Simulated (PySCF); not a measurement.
# C$_{8}$H$_{6}$F$_{3}$ (SMILES [CH2-]c1ccc(C(F)(F)F)cc1) (charge −1): what the fields show

```json
{"atom": "C", "x (Å)": "-2.8504", "y (Å)": "0.0523", "z (Å)": "0.3358"}
{"atom": "C", "x (Å)": "-1.4783", "y (Å)": "0.0099", "z (Å)": "0.1884"}
{"atom": "C", "x (Å)": "-0.7646", "y (Å)": "0.7527", "z (Å)": "-0.8319"}
{"atom": "C", "x (Å)": "0.6024", "y (Å)": "0.7031", "z (Å)": "-0.9713"}
{"atom": "C", "x (Å)": "1.4110", "y (Å)": "-0.0795", "z (Å)": "-0.1140"}
{"atom": "C", "x (Å)": "2.8586", "y (Å)": "-0.1835", "z (Å)": "-0.2795"}
{"atom": "F", "x (Å)": "3.3055", "y (Å)": "-1.4197", "z (Å)": "-0.6926"}
{"atom": "F", "x (Å)": "3.5716", "y (Å)": "0.0227", "z (Å)": "0.8705"}
{"atom": "F", "x (Å)": "3.3614", "y (Å)": "0.6854", "z (Å)": "-1.1840"}
{"atom": "C", "x (Å)": "0.7480", "y (Å)": "-0.8236", "z (Å)": "0.8942"}
{"atom": "C", "x (Å)": "-0.6163", "y (Å)": "-0.7844", "z (Å)": "1.0435"}
{"atom": "H", "x (Å)": "-3.4717", "y (Å)": "0.6618", "z (Å)": "-0.3262"}
{"atom": "H", "x (Å)": "-3.3528", "y (Å)": "-0.5237", "z (Å)": "1.1179"}
{"atom": "H", "x (Å)": "-1.3473", "y (Å)": "1.3785", "z (Å)": "-1.5158"}
{"atom": "H", "x (Å)": "1.0800", "y (Å)": "1.2874", "z (Å)": "-1.7632"}
{"atom": "H", "x (Å)": "1.3410", "y (Å)": "-1.4447", "z (Å)": "1.5743"}
{"atom": "H", "x (Å)": "-1.0838", "y (Å)": "-1.3727", "z (Å)": "1.8402"}
```

Geometry: PBE0-D3(BJ)/ma-def2-SVP.

The calculation used DFT single point, gas phase, functional wB97X in PySCF.

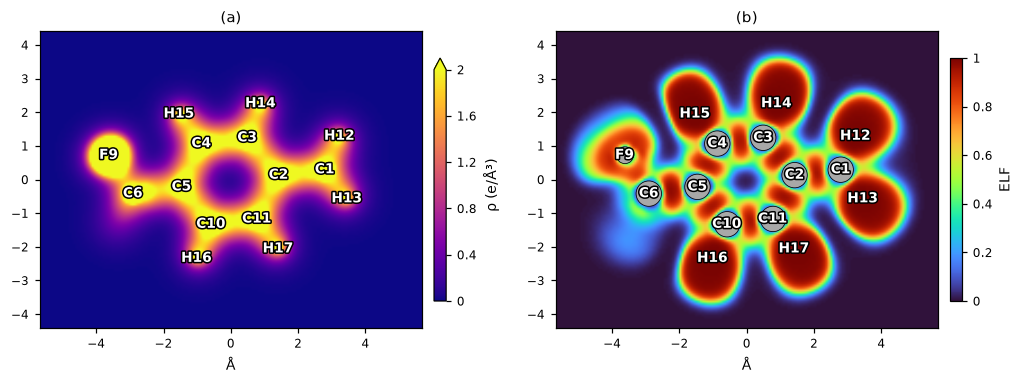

Figure 1. (a) total electron density; (b) electron localisation function on the plane of atoms C10, C11 and H17. Grey discs cover the atomic cores in the ELF map.

Interpret the plot.

Atoms in the plane: C, F and H. C–F (1.35 Å): the density is about 2.3 e/Å³ at the midpoint, with its minimum of 1.8 e/Å³ about 0.5 Å from C; the ELF peaks at about 0.85 between the atoms, as expected for a polar covalent bond. C–C (1.37 Å): ρ is about 2.1 e/Å³ halfway; the ELF peaks at about 0.95 between the atoms: a covalent bond. C–H (1.09 Å): the density is about 1.8 e/Å³ at the midpoint; the ELF climbs to about 1 towards the hydrogen, as it does in any bond to H; a covalent bond by its length. C–C (1.41 Å): the density is about 2 e/Å³ at the midpoint; the ELF peaks at about 0.95 between the atoms: a covalent bond. C–C (1.46 Å): the density is about 1.9 e/Å³ at the midpoint; the ELF peaks at about 1 between the atoms: a covalent bond. The ELF also peaks beside F9, away from the bonds: lone-pair regions.

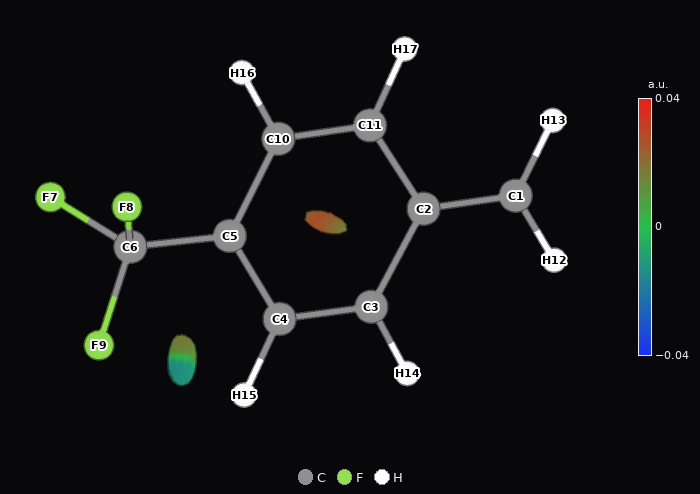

Figure 2. Non-covalent interaction (NCI) plot: the surface where the reduced density gradient is 0.5, for densities under 0.05 a.u., coloured by sign(λ₂)ρ; seen at a tilt.

Which non-covalent interactions does the plot reveal?

Between F9 and C6 on one side and C4 and H15 on the other: a weak contact, attractive (blue-green) on one side and crowded (olive to red) on the other; inside the ring or cage of C2, C3, C4, C5, C10 and C11: steric crowding (red).

Run time: a run of the PySCF calculation behind this (17 atoms in its input) needed 30 s of wall time on one thread of Arm Neoverse V1, with a peak memory of 1.1 GiB. The host was shared, so the time is rough.
